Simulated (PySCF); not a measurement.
## Run report: C$_{4}$H$_{10}$BFSi, saddle-point search

C$_{4}$H$_{10}$BFSi, SMILES C=CC[SiH2]CBF, computed with B3LYP-D3(BJ)/def2-SVP saddle search from the GFN2-xTB point and Hessian, gas phase (PySCF 2.14.0).

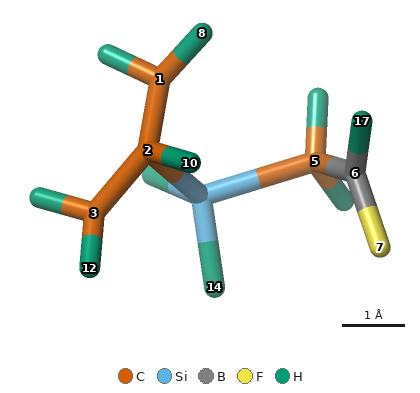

**Figure 1.** The starting structure (stick view, seen on its broad side; atoms are numbered from 1 in the order of the input). Bond lengths as drawn: B–C 1.55 Å, B–F 1.33 Å, B–H 1.18 Å, C–C 1.39 to 1.41 Å, C–H 1.08 to 1.09 Å, C–Si 1.93 to 2.09 Å and H–Si 1.45 to 1.50 Å.

## Input
```
{"job": {"xc": "B3LYP", "basis": "def2-SVP", "kind": "refine"}, "charge": 0, "multiplicity": 1}
C     -1.567321     0.463591     0.388360
C     -0.991403    -0.760219     0.774869
C     -1.075778    -1.902258    -0.018724
Si     0.068421    -0.249079    -0.955347
C      1.187924     1.277244    -0.556657
B      1.881069     1.075108     0.815387
F      2.955890     0.303481     0.890347
H     -1.462638     1.300350     1.059878
H     -2.506343     0.431428    -0.142010
H     -0.278158    -0.756784     1.588320
H     -1.955056    -2.061560    -0.617652
H     -0.567493    -2.797471     0.293434
H     -0.825607    -0.093133    -2.088249
H      1.141817    -1.231198    -1.304976
H      0.585982     2.180355    -0.599174
H      1.908072     1.311005    -1.369755
H      1.500623     1.509141     1.841949
```

The first line tells a small driver script what to run in PySCF; the rest is the geometry in Å.

Launched with:
```bash
OMP_NUM_THREADS=1 python <driver script> task.json out
```

## The program's output
```
step      E/eV     max force
  0    -15574.16855   0.9731
  1    -15574.32716   0.2951
  2    -15574.35412   0.1779
  3    -15574.35954   0.2628
  4    -15574.35741   0.3806
  5    -15574.36008   0.2844
  6    -15574.36193   0.1032
  7    -15574.36081   0.2257
  8    -15574.36193   0.1244
  9    -15574.36133   0.1396
 10    -15574.36118   0.1633
 11    -15574.36144   0.0798
 12    -15574.36158   0.0833
 13    -15574.36204   0.0427
 14    -15574.35932   0.2329
 15    -15574.36209   0.0233
 16    -15574.36204   0.0443
 17    -15574.36201   0.0609
 18    -15574.36188   0.0767
 19    -15574.36192   0.1165
 20    -15574.36201   0.0536
 21    -15574.36212   0.0341
 22    -15574.36221   0.0254
 23    -15574.36200   0.0114
```

## Trajectory as extended XYZ (Å, eV, eV/Å), 13 of the 24 frames kept, from step=0 to step=23
```
17
Properties=species:S:1:pos:R:3:forces:R:3 step=0 energy=-15574.16855
C    -1.5673    0.4636    0.3884   -0.2300  -0.1580   0.8470
C    -0.9914   -0.7602    0.7749   -0.6290   0.3750  -0.2850
C    -1.0758   -1.9023   -0.0187   -0.1330  -0.3770   0.3780
Si    0.0684   -0.2491   -0.9553    0.7340   0.1190   0.1310
C     1.1879    1.2772   -0.5567   -0.0900  -0.2630   0.4430
B     1.8811    1.0751    0.8154   -0.0310  -0.0560  -0.9710
F     2.9559    0.3035    0.8903    0.4050  -0.2740   0.0290
H    -1.4626    1.3004    1.0599    0.2770   0.5150   0.1950
H    -2.5063    0.4314   -0.1420   -0.3460   0.0140  -0.5760
H    -0.2782   -0.7568    1.5883    0.4960   0.0380   0.4100
H    -1.9551   -2.0616   -0.6177   -0.4870   0.0200  -0.5460
H    -0.5675   -2.7975    0.2934    0.4920  -0.4240   0.0410
H    -0.8256   -0.0931   -2.0882   -0.4160   0.0430  -0.4180
H     1.1418   -1.2312   -1.3050    0.2790  -0.0150  -0.0880
H     0.5860    2.1804   -0.5992   -0.4420   0.3240   0.1120
H     1.9081    1.3110   -1.3698    0.5000  -0.1950  -0.4240
H     1.5006    1.5091    1.8419   -0.3780   0.3140   0.7220
17
Properties=species:S:1:pos:R:3:forces:R:3 step=2 energy=-15574.35412
C    -1.5642    0.4679    0.4808   -0.1080   0.1290   0.0490
C    -1.0203   -0.8017    0.7650   -0.0890  -0.0340  -0.0850
C    -1.1705   -1.9634   -0.0133    0.0420  -0.0050   0.1660
Si    0.1015   -0.2528   -0.9235    0.0820   0.0430   0.0130
C     1.1971    1.3009   -0.5932    0.0130  -0.0430   0.0720
B     1.8665    1.1202    0.7853    0.0460  -0.0330  -0.0770
F     3.0162    0.4474    0.8887   -0.0350   0.0540   0.0140
H    -1.3174    1.3144    1.1300   -0.0200  -0.1200  -0.0970
H    -2.4543    0.5614   -0.1552    0.1520  -0.0280   0.0880
H    -0.2699   -0.8418    1.5684    0.0260  -0.0030   0.0150
H    -2.0263   -2.0865   -0.6782   -0.0500   0.0340  -0.0690
H    -0.5966   -2.8551    0.2430   -0.0010   0.0180  -0.0370
H    -0.8187   -0.1275   -2.0719   -0.0270  -0.0060  -0.0450
H     1.2017   -1.2400   -1.1999    0.0030   0.0020  -0.0050
H     0.5505    2.1881   -0.6434   -0.0450   0.0030  -0.0010
H     1.9361    1.2920   -1.4133    0.0080  -0.0210  -0.0190
H     1.3687    1.4765    1.8307    0.0020   0.0090   0.0190
17
Properties=species:S:1:pos:R:3:forces:R:3 step=4 energy=-15574.35741
C    -1.5398    0.4485    0.5365   -0.0400   0.0820  -0.0340
C    -1.0355   -0.8482    0.7636   -0.0030  -0.0060  -0.0400
C    -1.2263   -1.9741   -0.0597   -0.0170   0.0250   0.0240
Si    0.1228   -0.2909   -0.8978   -0.0030   0.0520   0.0100
C     1.1973    1.2821   -0.6021   -0.0190   0.0230   0.0370
B     1.8781    1.2112    0.7820   -0.2830   0.0450  -0.1370
F     3.0374    0.5845    0.9283    0.3530  -0.1420   0.0110
H    -1.2410    1.2668    1.1982   -0.0510  -0.1070  -0.0710
H    -2.4147    0.6050   -0.1078    0.1320  -0.0450   0.1070
H    -0.2862   -0.9459    1.5663   -0.0260  -0.0020  -0.0290
H    -2.0806   -2.0248   -0.7413    0.0400   0.0070   0.0220
H    -0.6900   -2.8997    0.1530   -0.0140   0.0210   0.0090
H    -0.7822   -0.1453   -2.0593    0.0060  -0.0080   0.0000
H     1.2243   -1.2871   -1.1377   -0.0260   0.0090   0.0150
H     0.5225    2.1470   -0.6994    0.0270  -0.0280  -0.0030
H     1.9325    1.2503   -1.4267    0.0080   0.0050   0.0030
H     1.3813    1.6206    1.8040   -0.0820   0.0700   0.0750
17
Properties=species:S:1:pos:R:3:forces:R:3 step=6 energy=-15574.36193
C    -1.5529    0.4558    0.5226   -0.0140  -0.0070  -0.0110
C    -1.0426   -0.8334    0.7648    0.0000   0.0020  -0.0050
C    -1.2190   -1.9652   -0.0512   -0.0350   0.0000  -0.0310
Si    0.1223   -0.2893   -0.8959    0.0080  -0.0010  -0.0030
C     1.1969    1.2820   -0.5958   -0.0190   0.0110  -0.0050
B     1.8918    1.1893    0.7764   -0.0990  -0.0290   0.0010
F     3.0858    0.6088    0.8886    0.0790  -0.0040   0.0300
H    -1.2742    1.2772    1.1819    0.0050   0.0140   0.0120
H    -2.4221    0.5928   -0.1256    0.0050   0.0040   0.0010
H    -0.3005   -0.9216    1.5731    0.0100   0.0020   0.0090
H    -2.0669   -2.0257   -0.7393    0.0250   0.0030   0.0160
H    -0.6832   -2.8863    0.1760    0.0120  -0.0140   0.0080
H    -0.7754   -0.1486   -2.0632    0.0000  -0.0010   0.0000
H     1.2243   -1.2856   -1.1299   -0.0050   0.0090  -0.0010
H     0.5171    2.1442   -0.6710    0.0070  -0.0070  -0.0050
H     1.9226    1.2659   -1.4286    0.0050   0.0040  -0.0090
H     1.3761    1.5398    1.8170    0.0170   0.0140  -0.0050
17
Properties=species:S:1:pos:R:3:forces:R:3 step=8 energy=-15574.36193
C    -1.5487    0.4565    0.5244    0.0260  -0.0110   0.0210
C    -1.0354   -0.8326    0.7642   -0.0050   0.0010  -0.0010
C    -1.2164   -1.9659   -0.0490    0.0170   0.0010   0.0150
Si    0.1180   -0.2863   -0.9035   -0.0030  -0.0090  -0.0040
C     1.1993    1.2777   -0.5994    0.0130  -0.0230   0.0010
B     1.8783    1.1830    0.7810    0.1160  -0.0010   0.0150
F     3.0770    0.6050    0.9111   -0.1140   0.0480  -0.0130
H    -1.2675    1.2779    1.1836   -0.0010  -0.0010  -0.0040
H    -2.4217    0.5922   -0.1173   -0.0220   0.0070  -0.0180
H    -0.2878   -0.9190    1.5684   -0.0030   0.0010  -0.0040
H    -2.0664   -2.0280   -0.7323   -0.0100  -0.0010  -0.0100
H    -0.6762   -2.8857    0.1761   -0.0010   0.0050  -0.0020
H    -0.7875   -0.1431   -2.0644   -0.0020   0.0010  -0.0020
H     1.2157   -1.2828   -1.1504    0.0050  -0.0060  -0.0030
H     0.5264    2.1439   -0.6810   -0.0080   0.0080   0.0040
H     1.9328    1.2573   -1.4257    0.0000  -0.0010   0.0100
H     1.3600    1.5497    1.8144   -0.0060  -0.0190  -0.0060
17
Properties=species:S:1:pos:R:3:forces:R:3 step=10 energy=-15574.36118
C    -1.5325    0.4566    0.5338    0.0130  -0.0230   0.0030
C    -1.0262   -0.8369    0.7647   -0.0040  -0.0160  -0.0060
C    -1.2215   -1.9668   -0.0501    0.0050   0.0150   0.0040
Si    0.1182   -0.2901   -0.9087   -0.0080   0.0060  -0.0100
C     1.2035    1.2717   -0.6065   -0.0090  -0.0300  -0.0030
B     1.8590    1.1907    0.7853    0.1610   0.0200  -0.0190
F     3.0658    0.6358    0.9346   -0.0970   0.0190  -0.0060
H    -1.2402    1.2732    1.1931    0.0040   0.0130   0.0080
H    -2.4093    0.6015   -0.1008   -0.0230   0.0020  -0.0160
H    -0.2727   -0.9311    1.5626   -0.0050   0.0010  -0.0030
H    -2.0763   -2.0201   -0.7290    0.0040  -0.0020   0.0050
H    -0.6855   -2.8908    0.1673    0.0000   0.0030  -0.0010
H    -0.7949   -0.1370   -2.0625   -0.0010  -0.0080  -0.0010
H     1.2092   -1.2922   -1.1671   -0.0020   0.0080   0.0070
H     0.5312    2.1372   -0.7044   -0.0060   0.0000   0.0040
H     1.9500    1.2454   -1.4206    0.0010   0.0040   0.0080
H     1.3221    1.5531    1.8083   -0.0320  -0.0120   0.0260
17
Properties=species:S:1:pos:R:3:forces:R:3 step=12 energy=-15574.36158
C    -1.5393    0.4530    0.5349    0.0220   0.0600   0.0370
C    -1.0431   -0.8438    0.7636   -0.0110  -0.0320  -0.0250
C    -1.2314   -1.9675   -0.0630    0.0560   0.0090   0.0610
Si    0.1223   -0.2981   -0.8964    0.0190  -0.0110   0.0160
C     1.1962    1.2726   -0.6002    0.0190   0.0000   0.0230
B     1.8849    1.2061    0.7781   -0.0160  -0.0140   0.0220
F     3.0946    0.6571    0.9079   -0.0370   0.0190  -0.0100
H    -1.2404    1.2666    1.1988   -0.0310  -0.0420  -0.0360
H    -2.4065    0.6123   -0.1106   -0.0020  -0.0100   0.0020
H    -0.3013   -0.9473    1.5711    0.0000   0.0040  -0.0110
H    -2.0774   -2.0158   -0.7508   -0.0380   0.0040  -0.0270
H    -0.7047   -2.8956    0.1607   -0.0040   0.0050  -0.0040
H    -0.7763   -0.1518   -2.0619   -0.0020   0.0030  -0.0050
H     1.2229   -1.2957   -1.1280   -0.0080  -0.0020  -0.0040
H     0.5114    2.1293   -0.6895    0.0140   0.0100   0.0050
H     1.9288    1.2542   -1.4266    0.0070   0.0030  -0.0210
H     1.3591    1.5644    1.8119    0.0120  -0.0070  -0.0230
17
Properties=species:S:1:pos:R:3:forces:R:3 step=13 energy=-15574.36204
C    -1.5409    0.4548    0.5318   -0.0090  -0.0280  -0.0310
C    -1.0347   -0.8382    0.7643    0.0030  -0.0080   0.0030
C    -1.2227   -1.9673   -0.0528   -0.0050   0.0030  -0.0040
Si    0.1194   -0.2903   -0.9026   -0.0030   0.0060  -0.0030
C     1.2021    1.2735   -0.6024    0.0030  -0.0060   0.0010
B     1.8761    1.1955    0.7817   -0.0100   0.0060  -0.0030
F     3.0769    0.6319    0.9197    0.0140  -0.0030   0.0050
H    -1.2547    1.2709    1.1935    0.0140   0.0280   0.0210
H    -2.4132    0.5997   -0.1100   -0.0060  -0.0010  -0.0010
H    -0.2863   -0.9320    1.5668   -0.0010  -0.0010   0.0020
H    -2.0732   -2.0212   -0.7371    0.0060  -0.0030   0.0060
H    -0.6876   -2.8911    0.1680    0.0010   0.0030  -0.0010
H    -0.7881   -0.1412   -2.0614    0.0010  -0.0030   0.0000
H     1.2133   -1.2907   -1.1522    0.0020   0.0010   0.0030
H     0.5273    2.1378   -0.6928   -0.0050   0.0050   0.0000
H     1.9397    1.2500   -1.4250    0.0000   0.0010   0.0040
H     1.3466    1.5579    1.8106   -0.0050  -0.0020  -0.0010
17
Properties=species:S:1:pos:R:3:forces:R:3 step=15 energy=-15574.36209
C    -1.5405    0.4553    0.5315    0.0150   0.0110   0.0140
C    -1.0340   -0.8375    0.7641    0.0010  -0.0040  -0.0030
C    -1.2226   -1.9664   -0.0533    0.0070   0.0000   0.0050
Si    0.1192   -0.2911   -0.9037    0.0010  -0.0020   0.0010
C     1.2019    1.2728   -0.6027   -0.0020   0.0000   0.0000
B     1.8747    1.1946    0.7819    0.0010  -0.0010   0.0050
F     3.0781    0.6357    0.9205   -0.0040   0.0040   0.0020
H    -1.2503    1.2725    1.1923   -0.0070  -0.0070  -0.0080
H    -2.4142    0.6008   -0.1079   -0.0110   0.0000  -0.0090
H    -0.2850   -0.9313    1.5658    0.0000   0.0010   0.0000
H    -2.0744   -2.0211   -0.7353   -0.0030  -0.0020  -0.0040
H    -0.6873   -2.8901    0.1672    0.0000   0.0000   0.0000
H    -0.7884   -0.1428   -2.0624    0.0010   0.0000  -0.0020
H     1.2141   -1.2911   -1.1516    0.0000   0.0010   0.0000
H     0.5265    2.1368   -0.6928    0.0000   0.0010   0.0000
H     1.9402    1.2506   -1.4244    0.0010   0.0010   0.0000
H     1.3418    1.5524    1.8108    0.0000  -0.0020  -0.0030
17
Properties=species:S:1:pos:R:3:forces:R:3 step=17 energy=-15574.36201
C    -1.5397    0.4574    0.5275    0.0370   0.0240   0.0420
C    -1.0306   -0.8336    0.7644   -0.0010  -0.0160  -0.0100
C    -1.2201   -1.9659   -0.0480    0.0080   0.0020   0.0040
Si    0.1177   -0.2886   -0.9074   -0.0010  -0.0020   0.0010
C     1.2031    1.2725   -0.6032   -0.0010   0.0030   0.0030
B     1.8711    1.1881    0.7835   -0.0080   0.0040   0.0030
F     3.0771    0.6357    0.9228    0.0060  -0.0020   0.0040
H    -1.2502    1.2773    1.1861   -0.0140  -0.0170  -0.0180
H    -2.4162    0.5974   -0.1083   -0.0260   0.0070  -0.0230
H    -0.2795   -0.9234    1.5647    0.0000   0.0010   0.0000
H    -2.0728   -2.0241   -0.7287   -0.0020   0.0000  -0.0020
H    -0.6820   -2.8876    0.1736    0.0010  -0.0010   0.0000
H    -0.7921   -0.1396   -2.0643    0.0000  -0.0040  -0.0010
H     1.2103   -1.2899   -1.1616    0.0000   0.0030   0.0020
H     0.5287    2.1377   -0.6916    0.0010  -0.0020   0.0000
H     1.9438    1.2525   -1.4227    0.0000   0.0010   0.0000
H     1.3316    1.5342    1.8131    0.0010   0.0000  -0.0060
17
Properties=species:S:1:pos:R:3:forces:R:3 step=19 energy=-15574.36192
C    -1.5367    0.4557    0.5342   -0.0660  -0.0360  -0.0890
C    -1.0366   -0.8404    0.7639   -0.0010   0.0030  -0.0010
C    -1.2279   -1.9671   -0.0562    0.0140   0.0050   0.0230
Si    0.1210   -0.2938   -0.9010    0.0050   0.0050   0.0080
C     1.2011    1.2723   -0.6029   -0.0010  -0.0010  -0.0040
B     1.8769    1.1985    0.7804    0.0070   0.0000   0.0070
F     3.0885    0.6564    0.9157   -0.0130   0.0010   0.0020
H    -1.2459    1.2699    1.1957    0.0190   0.0330   0.0330
H    -2.4084    0.6085   -0.1099    0.0440  -0.0190   0.0390
H    -0.2893   -0.9383    1.5669   -0.0020  -0.0030  -0.0010
H    -2.0777   -2.0174   -0.7406   -0.0100  -0.0010  -0.0070
H    -0.6971   -2.8933    0.1653    0.0000   0.0040  -0.0030
H    -0.7843   -0.1484   -2.0620    0.0040   0.0030  -0.0010
H     1.2170   -1.2945   -1.1424   -0.0080   0.0030   0.0010
H     0.5212    2.1330   -0.6924    0.0020   0.0040   0.0010
H     1.9376    1.2531   -1.4263    0.0030   0.0020  -0.0010
H     1.3407    1.5458    1.8114    0.0010  -0.0030  -0.0060
17
Properties=species:S:1:pos:R:3:forces:R:3 step=21 energy=-15574.36212
C    -1.5400    0.4573    0.5285   -0.0200  -0.0180  -0.0210
C    -1.0328   -0.8348    0.7646   -0.0010   0.0000   0.0030
C    -1.2205   -1.9664   -0.0493   -0.0050   0.0100  -0.0060
Si    0.1185   -0.2898   -0.9051    0.0000   0.0040  -0.0010
C     1.2016    1.2732   -0.6023    0.0040   0.0020   0.0030
B     1.8741    1.1897    0.7822   -0.0230   0.0060   0.0070
F     3.0792    0.6350    0.9179    0.0150  -0.0040   0.0070
H    -1.2533    1.2758    1.1878    0.0080   0.0130   0.0120
H    -2.4143    0.5999   -0.1117    0.0070  -0.0040   0.0040
H    -0.2839   -0.9258    1.5669   -0.0010   0.0000  -0.0020
H    -2.0717   -2.0236   -0.7324    0.0040  -0.0010   0.0040
H    -0.6839   -2.8885    0.1736    0.0040  -0.0040   0.0000
H    -0.7894   -0.1405   -2.0635   -0.0010  -0.0050   0.0000
H     1.2120   -1.2903   -1.1569    0.0030   0.0020   0.0020
H     0.5261    2.1376   -0.6896    0.0010  -0.0030   0.0000
H     1.9402    1.2536   -1.4238    0.0010   0.0020  -0.0020
H     1.3380    1.5378    1.8133    0.0060  -0.0010  -0.0100
17
Properties=species:S:1:pos:R:3:forces:R:3 step=23 energy=-15574.36200
C    -1.5389    0.4567    0.5301    0.0050   0.0040   0.0060
C    -1.0304   -0.8352    0.7645   -0.0010  -0.0020  -0.0030
C    -1.2200   -1.9659   -0.0499    0.0030  -0.0050   0.0010
Si    0.1174   -0.2888   -0.9073    0.0020  -0.0050   0.0030
C     1.2034    1.2720   -0.6035   -0.0030   0.0020  -0.0030
B     1.8703    1.1906    0.7837    0.0110  -0.0030   0.0010
F     3.0738    0.6325    0.9263   -0.0090   0.0060  -0.0010
H    -1.2500    1.2752    1.1897   -0.0040  -0.0040  -0.0050
H    -2.4153    0.5988   -0.1068   -0.0040   0.0000  -0.0040
H    -0.2791   -0.9264    1.5645    0.0000   0.0010   0.0000
H    -2.0733   -2.0230   -0.7300    0.0000   0.0000   0.0000
H    -0.6821   -2.8882    0.1701    0.0000   0.0020   0.0000
H    -0.7938   -0.1410   -2.0633    0.0030   0.0010   0.0000
H     1.2104   -1.2893   -1.1619    0.0000   0.0000   0.0020
H     0.5301    2.1376   -0.6947    0.0000   0.0010   0.0010
H     1.9447    1.2492   -1.4225   -0.0010   0.0020   0.0010
H     1.3329    1.5451    1.8111   -0.0030   0.0000   0.0010
```

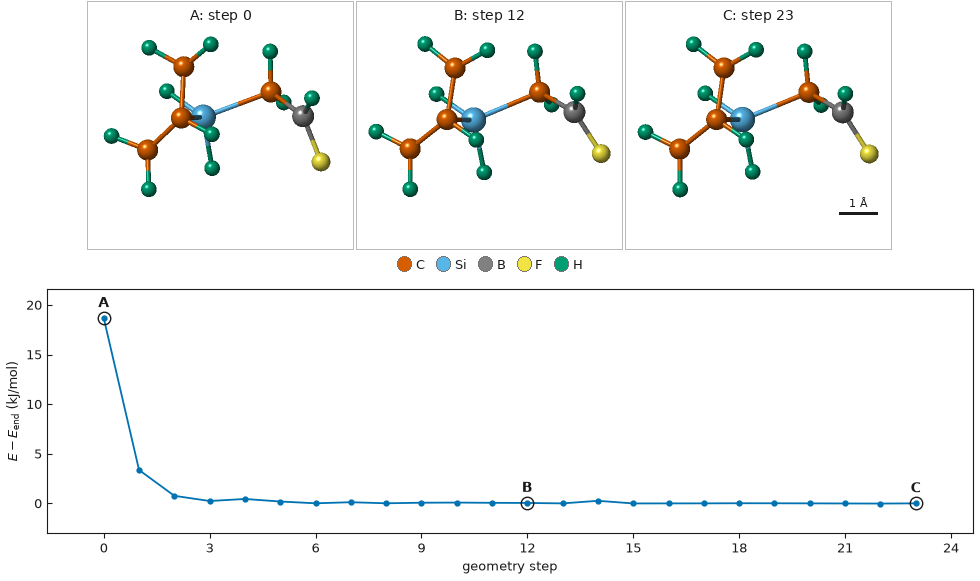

**Figure 2.** Frames of the saddle-point search (ball-and-stick view, seen at a tilt) above the curves, on which the letters mark them (steps are counted from 0).

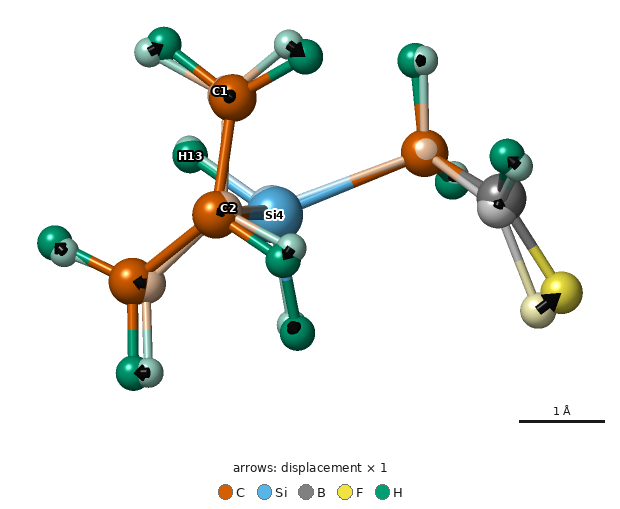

**Figure 3.** Start (faint) and end (solid) with the displacements as black arrows, at true length (ball-and-stick view, seen at a tilt). The two geometries are laid on each other by the best rigid fit. The energy falls by 18.7 kJ/mol in 23 geometry steps. Largest force component: 0.97 eV/Å at the start, 0.011 eV/Å at the end. The atom that moves furthest after the best rigid fit is F7 (0.35 Å). Largest moves by element: F 0.35 Å, H 0.25 Å, C 0.16 Å, B 0.12 Å, Si 0.08 Å. Distances before and after: B6–H17 1.178 → 1.212 Å, Si4–H13 1.452 → 1.479 Å, C2–H10 1.082 → 1.101 Å, C5–H15 1.086 → 1.100 Å. Among the angles that change: C2–Si4–C5 108.4° → 113.2°, C1–C2–C3 122.1° → 126.3°, C3–C2–Si4 76.1° → 79.7°. (Atoms are counted from 1 in the order of the input.)

## Results in brief

| quantity | value |
| --- | --- |
| outcome | converged |
| total energy | −572.347252 hartree |
| hardware | 1 CPU thread, shared host |
| wall time | 6.2 min |
| peak memory | 0.62 GiB |

Hardware: one thread of Arm Neoverse V1. The machine was shared with other jobs.
